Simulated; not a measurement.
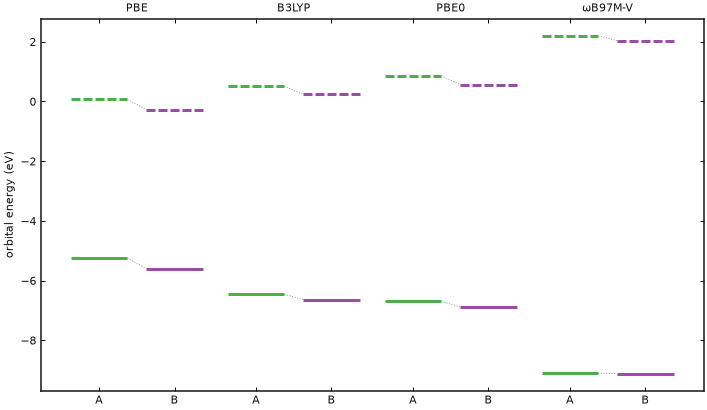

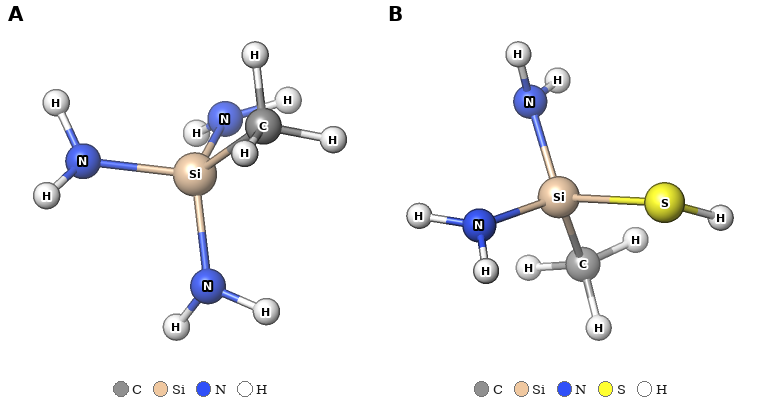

One change: A, CH₉N₃Si (SMILES C[Si](N)(N)N), becomes B, CH₈N₂SSi (SMILES C[Si](N)(N)S). NH₂ on Si is replaced by SH. HOMO (solid) and LUMO (dashed) computed in def2-TZVPP at PBE0-D4/def2-TZVP geometries, both minima by their frequencies, gas phase. Empty levels above zero depend strongly on the basis.

> What does the change do to HOMO and LUMO?

PBE: the HOMO falls by 0.35 eV, the LUMO falls by 0.34 eV, and the separation goes from 5.32 to 5.33 eV. B3LYP: the HOMO falls by 0.18 eV, the LUMO falls by 0.26 eV, and the separation goes from 6.96 to 6.88 eV. PBE0: the HOMO falls by 0.19 eV, the LUMO falls by 0.29 eV, and the separation goes from 7.56 to 7.45 eV. ωB97M-V: the HOMO falls by 0.02 eV, the LUMO falls by 0.16 eV, and the separation goes from 11.30 to 11.15 eV.

> Do the functionals agree on the effect?

They agree on the direction for both levels; the HOMO shift lies between −0.35 and −0.02 eV and the LUMO shift between −0.34 and −0.16 eV, while the separations themselves differ by up to 6.0 eV between functionals.
